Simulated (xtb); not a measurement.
# Frequency calculation of CH11OPSi3 (part 1 of 2)

CH11OPSi3, SMILES O[SiH2]C[SiH]([SiH3])P, computed with GFN2-xTB (xtb 6.7.1).

The geometry was optimised with GFN2-xTB.

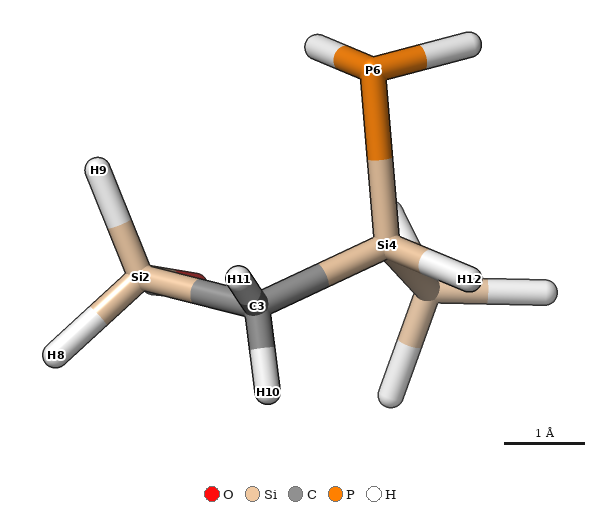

*The structure (stick view, seen at a tilt; atoms are numbered from 1 in the order of the input).*

The input (start.xyz)
```
17

O     -1.30946300    -1.29076200    -0.55976700
Si    -0.77959900    -1.73058500     0.92319700
C      0.95078400    -0.97010200     0.95970500
Si     1.04588600     0.75773200     0.14299800
Si     0.20576200     0.78368400    -2.02928400
P      0.04537800     2.16426400     1.59615900
H     -2.13598600    -1.60953900    -0.91049500
H     -0.75548200    -3.19262500     1.02821600
H     -1.66994200    -1.17793700     1.94660700
H      1.64664500    -1.62961300     0.44272200
H      1.29265300    -0.91143300     1.99217300
H      2.46863200     1.17245200     0.21785100
H      0.90011700     1.80727800    -2.82773400
H      0.39505900    -0.47774800    -2.74595700
H     -1.21527200     1.13953400    -2.10302600
H     -1.24030300     1.89862900     1.15916300
H      0.15512800     3.26675000     0.76747000
```

File detailed.inp
```
$hess
   sccacc=0.3
$end
```

Run on 1 thread of Intel Xeon @ 2.70GHz, 189 GiB of memory available, shared host.

Command:
```bash
xtb start.xyz --input detailed.inp --chrg 0 --gfn 2 --hess | tee start.out
```

Log
```
* xtb version 6.7.1
   ID    Z sym.   atoms
    1    8 O      1
    2   14 Si     2, 4, 5
    3    6 C      3
    4   15 P      6
    5    1 H      7-17

           -------------------------------------------------
          |                Calculation Setup                |
           -------------------------------------------------

          program call               : xtb start.xyz --input detailed.inp --chrg 0 --gfn 2 --hess
          coordinate file            : start.xyz
          omp threads                :                     1

           -------------------------------------------------
          |                 G F N 2 - x T B                 |
           -------------------------------------------------

      * Hamiltonian:
        H0-scaling (s, p, d)           1.850000    2.230000    2.230000
        zeta-weighting                 0.500000
      * Dispersion:
        s8                             2.700000
        a1                             0.520000
        a2                             5.000000
        s9                             5.000000
      * Repulsion:
        kExp                           1.500000    1.000000
        rExp                           1.000000
      * Coulomb:
        alpha                          2.000000
        third order                    shell-resolved
        anisotropic                    true
        a3                             3.000000
        a5                             4.000000
        cn-shift                       1.200000
        cn-exp                         4.000000
        max-rad                        5.000000

          ...................................................
          :                      SETUP                      :
          :.................................................:
          :  # basis functions                  59          :
          :  # atomic orbitals                  55          :
          :  # shells                           27          :
          :  # electrons                        38          :
          :  max. iterations                   250          :
          :  Hamiltonian                  GFN2-xTB          :
          :  restarted?                      false          :
          :  GBSA solvation                  false          :
          :  PC potential                    false          :
          :  electronic temp.          300.0000000     K    :
          :  accuracy                    1.0000000          :
          :  -> integral cutoff          0.2500000E+02      :
          :  -> integral neglect         0.1000000E-07      :
          :  -> SCF convergence          0.1000000E-05 Eh   :
          :  -> wf. convergence          0.1000000E-03 e    :
          :  Broyden damping             0.4000000          :
          :  net charge                          0          :
          :  unpaired electrons                  0          :
          ...................................................

 iter      E             dE          RMSdq      gap      omega  full diag
   1    -19.5436693 -0.195437E+02  0.687E+00    3.48       0.0  T
   2    -19.7092640 -0.165595E+00  0.316E+00    3.88       1.0  T
   3    -19.7141472 -0.488322E-02  0.245E+00    4.01       1.0  T
   4    -19.7232698 -0.912262E-02  0.120E+00    4.00       1.0  T
   5    -19.7236144 -0.344622E-03  0.681E-01    4.03       1.0  T
   6    -19.7237791 -0.164685E-03  0.457E-01    4.03       1.0  T
   7    -19.7241761 -0.396943E-03  0.211E-01    4.02       1.0  T
   8    -19.7241880 -0.119494E-04  0.767E-02    4.02       1.0  T
   9    -19.7241915 -0.353940E-05  0.456E-02    4.02       1.0  T
  10    -19.7241932 -0.163973E-05  0.182E-02    4.02       1.3  T
  11    -19.7241933 -0.876828E-07  0.826E-03    4.02       2.9  T
  12    -19.7241935 -0.194277E-06  0.383E-03    4.02       6.3  T
  13    -19.7241935 -0.569285E-07  0.174E-03    4.02      13.9  T
  14    -19.7241935 -0.456507E-08  0.761E-04    4.02      31.9  T
  15    -19.7241935 -0.478916E-09  0.264E-04    4.02      91.8  T

   *** convergence criteria satisfied after 15 iterations ***

         #    Occupation            Energy/Eh            Energy/eV
      -------------------------------------------------------------
         1        2.0000           -0.7753925             -21.0995
       ...           ...                  ...                  ...
        13        2.0000           -0.4254007             -11.5757
        14        2.0000           -0.4239032             -11.5350
        15        2.0000           -0.4218906             -11.4802
        16        2.0000           -0.4183915             -11.3850
        17        2.0000           -0.3954168             -10.7598
        18        2.0000           -0.3786629             -10.3039
        19        2.0000           -0.3565875              -9.7032 (HOMO)
        20                         -0.2089884              -5.6869 (LUMO)
        21                         -0.1994001              -5.4260
        22                         -0.1935828              -5.2677
        23                         -0.1847165              -5.0264
        24                         -0.1734525              -4.7199
       ...                                ...                  ...
        55                          1.0932932              29.7500
      -------------------------------------------------------------
                  HL-Gap            0.1475991 Eh            4.0164 eV
             Fermi-level           -0.2827880 Eh           -7.6951 eV

 SCC (total)                   0 d,  0 h,  0 min,  0.019 sec
 SCC setup                      ...        0 min,  0.000 sec (  0.511%)
 Dispersion                     ...        0 min,  0.000 sec (  0.328%)
 classical contributions        ...        0 min,  0.000 sec (  0.132%)
 integral evaluation            ...        0 min,  0.002 sec ( 12.957%)
 iterations                     ...        0 min,  0.011 sec ( 57.605%)
 molecular gradient             ...        0 min,  0.005 sec ( 27.854%)
 printout                       ...        0 min,  0.000 sec (  0.569%)

         :::::::::::::::::::::::::::::::::::::::::::::::::::::
         ::                     SUMMARY                     ::
         :::::::::::::::::::::::::::::::::::::::::::::::::::::
         :: total energy             -19.550659089068 Eh    ::
         :: gradient norm              0.000046505974 Eh/a0 ::
         :: HOMO-LUMO gap              4.016376787805 eV    ::
         ::.................................................::
         :: SCC energy               -19.724099081111 Eh    ::
         :: -> isotropic ES            0.058742442472 Eh    ::
         :: -> anisotropic ES          0.002929659312 Eh    ::
         :: -> anisotropic XC          0.004492454811 Eh    ::
         :: -> dispersion             -0.015672032618 Eh    ::
         :: repulsion energy           0.173439992043 Eh    ::
         :: add. restraining           0.000000000000 Eh    ::
         :: total charge              -0.000000000000 e     ::
         :::::::::::::::::::::::::::::::::::::::::::::::::::::

           -------------------------------------------------
          |                Numerical Hessian                |
           -------------------------------------------------
step length          :   0.00500
SCC accuracy         :   0.30000
Hessian scale factor :   1.00000
frozen atoms in %    :   0.00000    0
RMS gradient         :   0.00005
estimated CPU  time      0.02 min

writing file <hessian>.

 projected vibrational frequencies (cm⁻¹)
eigval :       -0.00    -0.00    -0.00     0.00     0.00     0.00
eigval :       31.50    61.54    88.76    99.50   105.51   136.26
eigval :      173.41   184.63   279.92   309.33   384.25   442.54
eigval :      458.99   480.26   493.24   568.44   581.63   595.10
eigval :      644.12   681.80   688.77   724.25   759.07   775.92
eigval :      789.93   808.13   817.86   830.45   836.32   872.21
eigval :     1011.94  1128.84  1155.79  1454.68  2061.76  2177.69
eigval :     2218.61  2221.68  2250.93  2256.12  2288.32  2378.59
eigval :     2980.84  2990.11  3676.49
           -------------------------------------------------
          |                Property Printout                |
           -------------------------------------------------

    * Orbital Energies and Occupations

         #    Occupation            Energy/Eh            Energy/eV
      -------------------------------------------------------------
         1        2.0000           -0.7753925             -21.0995
       ...           ...                  ...                  ...
         7        2.0000           -0.5374107             -14.6237
         8        2.0000           -0.4919668             -13.3871
         9        2.0000           -0.4825994             -13.1322
        10        2.0000           -0.4644286             -12.6377
        11        2.0000           -0.4550776             -12.3833
        12        2.0000           -0.4281092             -11.6494
        13        2.0000           -0.4254003             -11.5757
        14        2.0000           -0.4239030             -11.5350
        15        2.0000           -0.4218906             -11.4802
        16        2.0000           -0.4183917             -11.3850
        17        2.0000           -0.3954167             -10.7598
        18        2.0000           -0.3786623             -10.3039
        19        2.0000           -0.3565867              -9.7032 (HOMO)
        20                         -0.2089874              -5.6868 (LUMO)
        21                         -0.1993994              -5.4259
        22                         -0.1935822              -5.2676
        23                         -0.1847160              -5.0264
        24                         -0.1734523              -4.7199
        25                         -0.1618019              -4.4029
        26                         -0.1571903              -4.2774
        27                         -0.1391615              -3.7868
        28                         -0.1323839              -3.6023
        29                         -0.1111725              -3.0252
        30                         -0.1048777              -2.8539
       ...                                ...                  ...
        55                          1.0932933              29.7500
      -------------------------------------------------------------
                  HL-Gap            0.1475993 Eh            4.0164 eV
             Fermi-level           -0.2827871 Eh           -7.6950 eV

     #   Z          covCN         q      C6AA      α(0)
     1   8 O        1.576    -0.486    22.643     6.421
     2  14 Si       3.541     0.517    98.829    19.161
     3   6 C        3.598    -0.249    26.262     7.415
     4  14 Si       3.705     0.413    99.315    19.085
     5  14 Si       3.689     0.385   100.110    19.166
     6  15 P        2.881    -0.303   174.559    23.741
     7   1 H        0.809     0.296     0.732     1.343
     8   1 H        0.918    -0.101     5.616     3.706
     9   1 H        0.918    -0.099     5.539     3.681
    10   1 H        0.925     0.011     2.882     2.655
    11   1 H        0.925     0.016     2.800     2.617
    12   1 H        0.912    -0.105     5.745     3.749
    13   1 H        0.916    -0.115     6.112     3.867
    14   1 H        0.918    -0.101     5.599     3.701
    15   1 H        0.917    -0.102     5.625     3.709
    16   1 H        0.977     0.014     2.815     2.622
    17   1 H        0.977     0.010     2.889     2.656

 Mol. C6AA /au·bohr⁶  :       5535.511118
 Mol. C8AA /au·bohr⁸  :     224249.891136
 Mol. α(0) /au        :        129.295580

Wiberg/Mayer (AO) data.
largest (>0.10) Wiberg bond orders for each atom

 ---------------------------------------------------------------------------
     #   Z sym  total        # sym  WBO       # sym  WBO       # sym  WBO
```
